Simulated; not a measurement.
La$_{3}$In: single-point calculation

La$_{3}$In (Pm-3m, 4 atoms in the cell), computed with DFT r2SCAN, scalar-relativistic, plane waves, PAW, no spin polarisation.

It belongs to a series of runs on one base structure; here: bands on a fine mesh, Fermi surface. Figures and captions count atoms from 1; the log counts them from 0 in places.

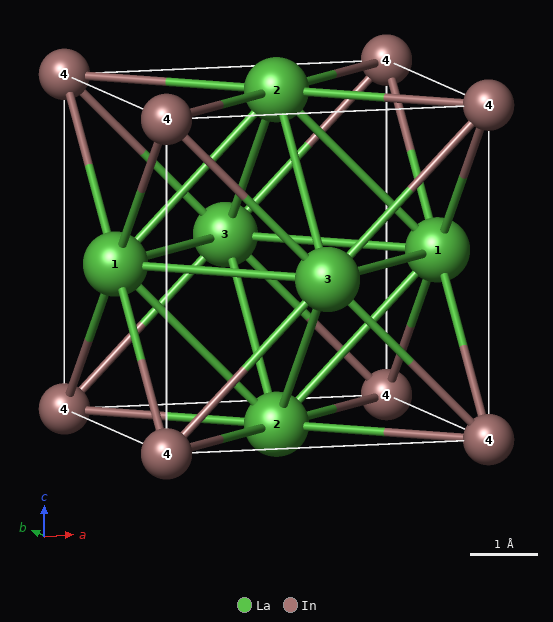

**Figure 1.** The structure (ball-and-stick view of the cell of the calculation, seen slightly off an axis; atoms are numbered from 1 in the order of the input). An atom can appear more than once, as a periodic image. Near neighbours in the periodic cell (some may lie outside the picture): La has 4 In at 3.60 Å and 8 La at 3.60 Å; In has 12 La at 3.60 Å.

## Input file
```yaml
crystal:
  lattice:
    - [5.085402317, 0.0, 0.0]
    - [0.0, 5.085402317, 0.0]
    - [0.0, 0.0, 5.085402317]
  atoms:
    - { symbol: La, position: [0.0, 0.5, 0.5] }
    - { symbol: La, position: [0.5, 0.5, 0.0] }
    - { symbol: La, position: [0.5, 0.0, 0.5] }
    - { symbol: In, position: [0.0, 0.0, 0.0] }
basis:
  ecutwfc: 500
  ecutrho_ratio: 4
kpoints:
  mp_grid: { grid: [8, 8, 8] }
hamiltonian:
  xc: r2scan
scf:
  occupations: { method: gaussian, width: 0.05 }
output:
  forces: true
  stress: true
  eigenvalues: true
  eigenstates:
    nscf_kmesh: { grid: [10, 10, 10] }
    de_dk: true
    e_range: [-2.5, 2.5]
  write_density: true
  write_potential: true
  elf: true
  volumetric_format: npy
```

Run on 4 threads of Arm Neoverse V2, 24 GiB of memory available, shared host.

Run as:
```bash
dft run input.yaml --threads 4 --pin off --max-ram 9216MiB --backend cpu --events-out ev --progress --plain --runs-dir out
```

## The program's output
```
Engine: dft, aarch64-unknown-linux-gnu
Pseudopotentials: kind: paw
Pseudopotential: La, paw, valence charge 11, recommended cutoff 500 eV (meta_gga), La.paw
Pseudopotential: In, paw, valence charge 13, recommended cutoff 500 eV (meta_gga), In.paw
Functional definition: r2SCAN
  parameter k0 = 0.174
  parameter k1 = 0.065
  parameter a1 = 4.9479
  exchange = r2scan_x(k0 = k0, k1 = k1, a1 = a1)
  correlation = r2scan_c
Crystal: 4 atoms, lattice volume = 131.515 Å³
Basis set: ecut = 500 eV, 3287 PW (Γ), exchange–correlation on 160×160×160 points (64 copies of the dense FFT grid, shifted against one another)
Bands: 28, of which v1, the nominal top of the filled ones, is band 23 counted from 1 (22 counted from 0)
Symmetry: 48 space group operations
Space group: Pm-3m (ITA 221), of the structure as read, at distance tolerance 5.1e-5 Å
k-points: 35 of 512
Non-local potential: La, projectors of the file, l = 0: 3, l = 1: 2, l = 2: 2, l = 3: 3
Non-local potential: In, projectors of the file, l = 0: 2, l = 1: 2, l = 2: 2, l = 3: 2
PAW form: soft (Blöchl's): semilocal exchange-correlation on the pseudo side does not see the compensation charge
PAW frozen core: La, regenerated for the run's functional (the file was generated under x = pbe(κ = 0.804, μ = 0.2195149727645171), c = pbe(β = 0.06672455060314922))
PAW frozen core: In, regenerated for the run's functional (the file was generated under x = pbe(κ = 0.804, μ = 0.2195149727645171), c = pbe(β = 0.06672455060314922))
PAW one-centre angular grid: La, 974 points (default); XC on 160 Gauss nodes
PAW one-centre angular grid: In, 590 points (default); XC on 289 of its mesh's 2783 points in the sphere
Initial density: superposition of atomic densities (neutral atoms: chi_scale 0, normalization atom), corrected by the library's trained network
Initial wavefunctions: pseudopotential atomic-orbital guess
Functional: x = r2scan, c = r2scan; τ floored in thin density (d = 2e-4 eV/Å³)
SCF iter   1: F=—  HF=-24407.201512 eV  |F-HF|=—  |Δ(HF+E_count)|=         —  Δρ=8.95e-3  dr2=1.48e-1  dr2_τ=1.44e-2  ethr=1.77e-3  ⟨swp⟩=5.8  Hψ=4941  notcnv=0
preconditioner: auto → Kerker (q_TF=auto, 2.290 Å⁻¹)  [metal: Δε(μ)=0.006 eV  Ē_g=12.876 eV  σ=0.050 eV  W_gap=0.06  n_scr=26 (ndim 8)  ℏωp=20.5 eV  f_vac=0.000  D(μ)=7.19/eV (n_scr^D=80)]
SCF iter   2: F=—  HF=-24407.396044 eV  |F-HF|=—  |Δ(HF+E_count)|=   1.95e-1  Δρ=5.02e-3  dr2=6.48e-2  dr2_τ=9.40e-4  ethr=3.21e-4  ⟨swp⟩=3.3  Hψ=2378  notcnv=0  defer=10
SCF iter   3: F=—  HF=-24407.386040 eV  |F-HF|=—  |Δ(HF+E_count)|=   1.00e-2  Δρ=1.16e-3  dr2=3.53e-3  dr2_τ=2.24e-4  ethr=1.41e-4  ⟨swp⟩=4.6  Hψ=2003  notcnv=0  defer=10
SCF iter   4: F=—  HF=-24407.386987 eV  |F-HF|=—  |Δ(HF+E_count)|=   9.47e-4  Δρ=6.22e-4  dr2=1.07e-3  dr2_τ=7.75e-6  ethr=7.67e-6  ⟨swp⟩=2.3  Hψ=1406  notcnv=0  defer=10
SCF iter   5: F=—  HF=-24407.387310 eV  |F-HF|=—  |Δ(HF+E_count)|=   3.22e-4  Δρ=1.77e-4  dr2=1.15e-4  dr2_τ=5.43e-7  ethr=2.32e-6  ⟨swp⟩=2.9  Hψ=1721  notcnv=0  defer=10
SCF iter   6: F=—  HF=-24407.387319 eV  |F-HF|=—  |Δ(HF+E_count)|=   8.70e-6  Δρ=4.75e-5  dr2=6.03e-6  dr2_τ=3.83e-8  ethr=2.51e-7  ⟨swp⟩=2.0  Hψ=1250  notcnv=0  defer=10
SCF iter   7: F=—  HF=-24407.387318 eV  |F-HF|=—  |Δ(HF+E_count)|=   9.59e-7  Δρ=1.74e-5  dr2=8.62e-7  dr2_τ=3.60e-9  ethr=1.31e-8  ⟨swp⟩=2.0  Hψ=1280  notcnv=0  defer=10
SCF iter   8: F=—  HF=-24407.387321 eV  |F-HF|=—  |Δ(HF+E_count)|=   3.10e-6  Δρ=2.57e-6  dr2=1.58e-8  dr2_τ=2.96e-10  ethr=1.87e-9  ⟨swp⟩=2.3  Hψ=1535  notcnv=0  defer=10
SCF iter   9: F=—  HF=-24407.387321 eV  |F-HF|=—  |Δ(HF+E_count)|=   2.07e-9  Δρ=8.02e-7  dr2=1.13e-9  dr2_τ=1.30e-11  ethr=3.44e-11  ⟨swp⟩=2.0  Hψ=1500  notcnv=0  defer=10
SCF iter  10: F=—  HF=-24407.387321 eV  |F-HF|=—  |Δ(HF+E_count)|=  3.57e-10  Δρ=1.96e-7  dr2=4.77e-11  dr2_τ=1.44e-12  ethr=2.46e-12  ⟨swp⟩=2.0  Hψ=1574  notcnv=0  defer=10
SCF iter  11: F=-24407.387321 eV  HF=-24407.387321 eV  |F-HF|=0.00e0  |Δ(HF+E_count)|=  5.46e-11  Δρ=4.49e-8  dr2=1.84e-12  dr2_τ=3.49e-14  ethr=1.00e-12  ⟨swp⟩=10.7  Hψ=6114  notcnv=0
SCF 1 converged in 11 iterations: F = -24407.387321 eV  dr2 = 1.84e-12
  greatest PAW one-centre occupation: 0.978 electrons in one spin orbital (limit 2), on the In atom at site 3 (counted from 0), in its partial waves of l = 2
```

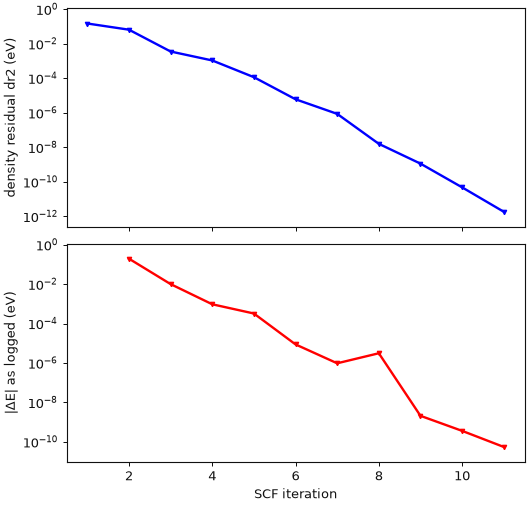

**Figure 2.** Convergence of the self-consistent field: density residual dr2 and size of the energy change against the SCF iteration. The residual falls at every step.

```
NSCF: frozen V_eff on 56 k-points
SCF converged after 11 iterations
Free energy (F): -24407.387321 eV
Harris-Foulkes:  -24407.387321 eV  (|F-HF|=0.00e0)
Internal energy: -24407.378986 eV  (E = F + TS)
E sigma→0 (E₀):  -24407.383153 eV
Entropy (-TS):   -0.008335 eV (-2.084 meV/atom)
Fermi energy:    11.428353 eV
--- Per-component energies (eV) ---
  E_band       = -151.327799
  E_kinetic    = 822.311889
  E_local      = -2115.939995  (includes V_loc(G=0)·N_el)
  E_nonlocal   = 645.101341
  E_hartree    = 775.655840
  E_xc         = -598.245102
  E_vxc        = -589.879711  (∫ρ·V_xc dr)
  E_paw        = -20494.030046  (= ΣΔE_a)
  E_vpaw       = -496.781561  (= ΣTr[D̂ρ^β])
  E_aug_tail   = 0.000008  (compensation charges beyond the density's cutoff)
  E_vtau       = 32.548567  (kinetic-family band-sum trace: ∫τ·v_τ [+ j·A + Jᵃ·Aᵃ] dr)
  E_ewald      = -3443.404004
  E_core_change = 1.171083  (= ΣΔE_core)
  E_smearing   = -0.008335  (= −TS)
  E_closure    = 0.000000  (closes the sum)
  Σ components = -24407.387321   (vs F -24407.387321, Δ=0.00e0)
--- Forces (eV/Å), atoms counted from 1 ---
  atom   1  La     0.00000000     0.00000000    -0.00000000
  atom   2  La     0.00000000    -0.00000000    -0.00000000
  atom   3  La     0.00000000    -0.00000000    -0.00000000
  atom   4  In    -0.00000000     0.00000000     0.00000000
  max |Σ_I F_I| component: 5.05e-29 eV/Å
--- Stress (GPa, compression-positive) ---
       -0.268168       0.000000       0.000000
        0.000000      -0.268168       0.000000
       -0.000000       0.000000      -0.268168
  P = ⅓ Tr σ = -0.2682 GPa (-2.682 kbar)
--- Band table (eV; the first three rows and the last of 35) ---
  k-point 0: bands = ["-22.6714", "-22.3387", "-22.3387", "-6.5129", "-6.5129", "-6.5129", "-5.6360", "-5.6360", "-5.6360", "-5.2124", "-5.2124", "-5.2124", "-2.8064", "-2.8064", "-2.8064", "-2.7967", "-2.7967", "5.2877", "8.5717", "10.5349", "10.5349", "10.5349", "10.5793", "10.5793", "12.2392", "12.2392", "12.2392", "13.0729"]
  k-point 1: bands = ["-22.6604", "-22.3502", "-22.3385", "-6.4873", "-6.4873", "-6.4746", "-5.6497", "-5.6497", "-5.6454", "-5.2762", "-5.2341", "-5.2341", "-2.8063", "-2.8012", "-2.8012", "-2.7949", "-2.7925", "5.4088", "8.7262", "10.3965", "10.5731", "10.5731", "10.5749", "10.7332", "12.1751", "12.1904", "12.1904", "13.0096"]
  k-point 2: bands = ["-22.6298", "-22.3819", "-22.3380", "-6.4178", "-6.4178", "-6.3617", "-5.6923", "-5.6923", "-5.6677", "-5.4495", "-5.2845", "-5.2845", "-2.8060", "-2.7905", "-2.7886", "-2.7886", "-2.7825", "5.7387", "9.1453", "9.8416", "10.6197", "10.6197", "10.6819", "11.1641", "12.2105", "12.2105", "12.2660", "12.8382"]
  k-point 34: bands = ["-22.4471", "-22.4471", "-22.4471", "-7.0205", "-6.3872", "-6.3872", "-6.3872", "-5.2610", "-5.2610", "-5.2019", "-5.2019", "-5.2019", "-2.8046", "-2.8046", "-2.8046", "-2.7807", "-2.7807", "5.7942", "10.3246", "10.3246", "10.3246", "11.5792", "11.5792", "11.5792", "12.8102", "12.9783", "12.9783", "12.9783"]
--- Fermi surface from the table of eigenstates, both spin states counted (twice the sheets' area in a run without spin) ---
  How far the three rows differ hints at the mesh's error and does not bound it.
  reading                E - E_F (eV)   area (Å⁻²)  resistivity times mean free path along x, y, z (Ω·m²), under one mean free path over the surface
  by tetrahedra               -0.0051       27.674  1.1047e-15  1.1047e-15  1.1047e-15
  by the states' slopes       -0.0062       23.409  1.3060e-15  1.3060e-15  1.3060e-15
  on every second point       -0.0114       23.409  1.3060e-15  1.3060e-15  1.3060e-15
```

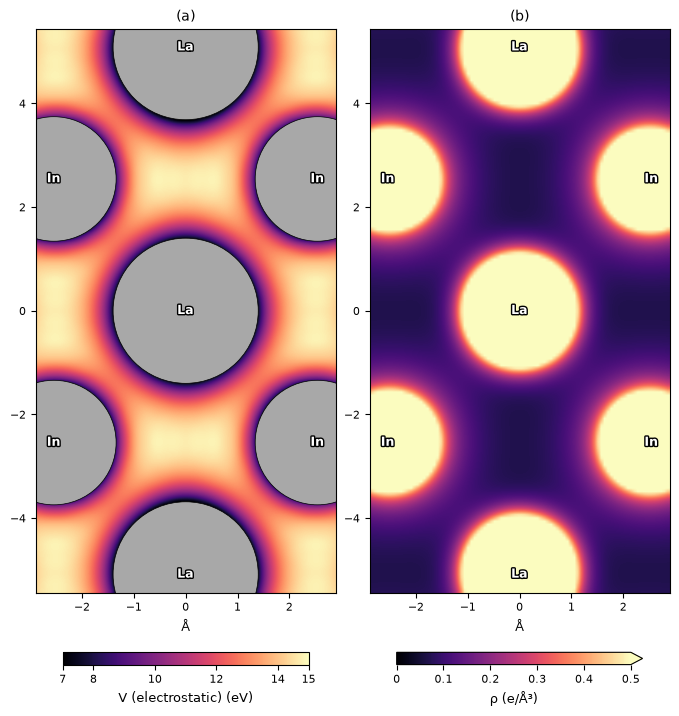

**Figure 3.** (a) electrostatic potential energy of an electron; (b) valence electron density on the (100) plane of the conventional cell. Grey discs, where drawn, cover atomic cores. La–In (3.60 Å): ρ is about 0.12 e/Å³ halfway. Away from the nuclei the density in this plane falls to 0.07 e/Å³ at its lowest. Outside the cores the potential energy rises away from the atoms and is highest about 2.0 Å from the nearest atoms; outside the discs it spans about 8 eV, and its zero is arbitrary. Core electrons are frozen (PAW), so the fields are smoothed inside the atomic spheres.

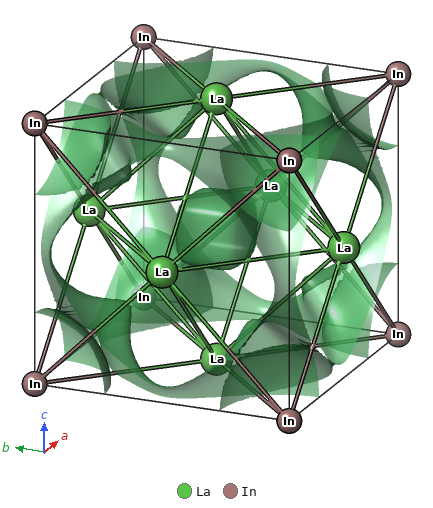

**Figure 4.** Isosurface of the ELF at 0.4 (green), seen at an oblique angle. Only the valence region is drawn (cores and ρ < 0.01 e/Å³ removed). Sticks mark near contacts. The outline is the cell set on symmetry axes. Profiles from the grid: La–La (3.60 Å): the ELF is about 0.10 at the midpoint; no shared electron pair. La–In (3.60 Å): the ELF is about 0.25 at the midpoint and 0.15 at its lowest between the atoms; no shared electron pair.

## Key numbers

```tsv
quantity	value
outcome	converged
space group (tolerance 0.01 Å)	Pm-3m (221)
electrons treated	46
free energy	−24407.3873 eV
Fermi energy	11.428 eV
gap on the k-point mesh	none (metallic)
pressure	−0.27 GPa
largest force (length of the vector)	under 0.001 eV/Å
wall time	11 s (CPU time 44 s)
peak memory	0.79 GiB
```
